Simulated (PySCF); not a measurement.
BH$_{12}$N$_{3}$OSi$_{3}$ (SMILES OB(N[SiH3])N[SiH2]N[SiH3])

Input

```
{"job": {"kind": "nmr", "xc": "PBE0", "basis": "pcSseg-1"}, "charge": 0, "multiplicity": 1}
O     -1.719400    -0.977910    -2.017218
B     -1.148341    -0.512606    -0.860853
N     -0.151593    -1.249968    -0.128728
Si     0.541917    -2.803394    -0.460371
N     -1.581650     0.781304    -0.406982
Si    -1.202471     1.629565     1.052023
N      0.486663     1.371721     1.422710
Si     1.852635     1.671232     0.370957
H     -1.380873    -1.836548    -2.287663
H      0.222614    -0.738936     0.670817
H      0.312582    -3.785083     0.644390
H     -0.117457    -3.329218    -1.698861
H      2.015263    -2.734146    -0.705554
H     -2.248916     1.225340    -1.030701
H     -1.576413     3.058453     0.812962
H     -1.925848     1.157906     2.274377
H      0.694346     1.263083     2.412380
H      1.310918     1.975674    -0.982502
H      2.750082     0.475815     0.300965
H      2.679829     2.824025     0.847499
```

Run with:

```sh
OMP_NUM_THREADS=1 python cluster_run.py task.json out
```

Geometry: PBE0-D3(BJ)/def2-SVP.

All numbers below come from PySCF 2.14.0, PBE0/pcSseg-1, SCF density, gas phase, non-relativistic.

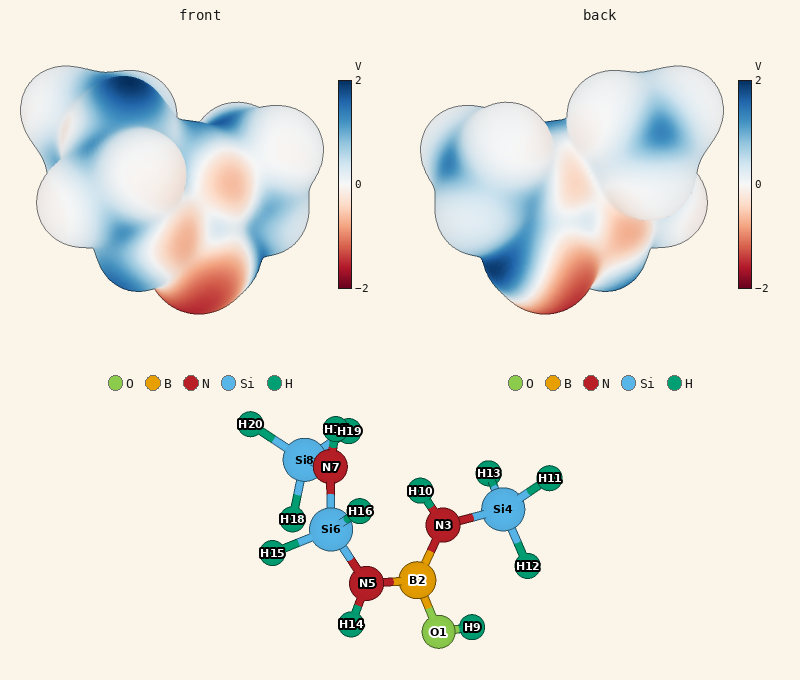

Figure 1. The molecular electrostatic potential painted on the density surface at 0.002 e/bohr³, seen from the front and from behind; red is negative and blue positive. The bare structure is drawn below in the same view.

Which sites attract a positive test charge, and which a negative one?

Answer. A positive charge is drawn to the negative regions and a negative charge to the positive ones. The most negative region (about −1.5 V) lies over O1, the most positive (about +1.9 V) over H9 and H17. O1 is a likely acceptor of a hydrogen bond.

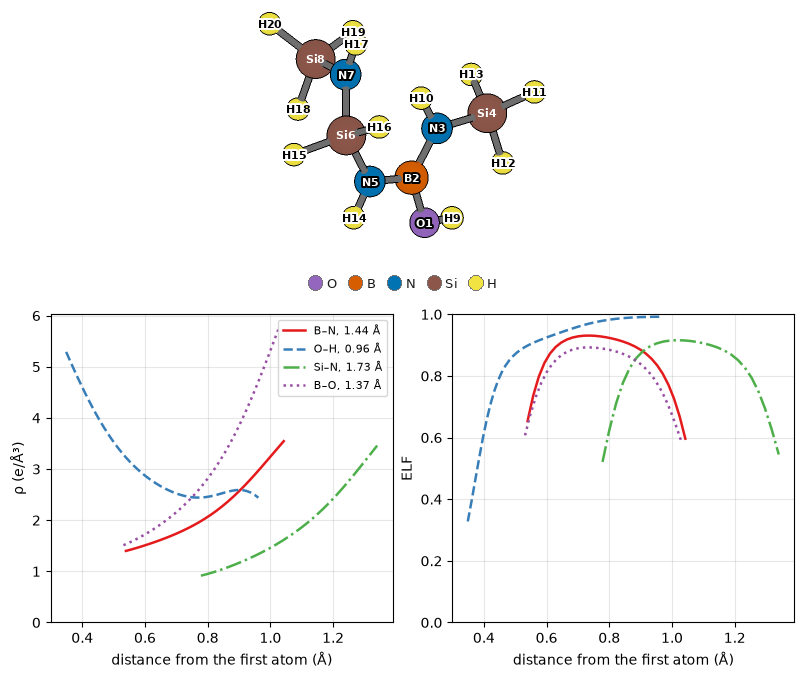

Figure 2. Total electron density and ELF along straight lines between neighbouring atoms. The curves leave out the atomic cores. The structure is drawn too.

What can be read from the curves?

Answer. B–N (1.44 Å): the density is about 1.8 e/Å³ at the midpoint; the ELF peaks at about 0.95 between the atoms (a shared but strongly polarised pair).
O–H (0.96 Å): the density is about 3.7 e/Å³ at the midpoint; the ELF climbs to about 1 towards the hydrogen, as it does in any bond to H (a covalent bond by its length).
Si–N (1.73 Å): ρ at the midpoint is about 1.1 e/Å³; the ELF peaks at about 0.90 between the atoms (a shared but strongly polarised pair).
B–O (1.37 Å): ρ is about 2.1 e/Å³ halfway; the ELF peaks at about 0.90 between the atoms (a short, strongly polar bond).

Run time: the PBE0/pcSseg-1 NMR shielding run behind this (20 atoms in its input) took 50 s of wall time on one thread of Arm Neoverse V1, with a peak memory of 1.3 GiB. The host was shared, so the time is rough.
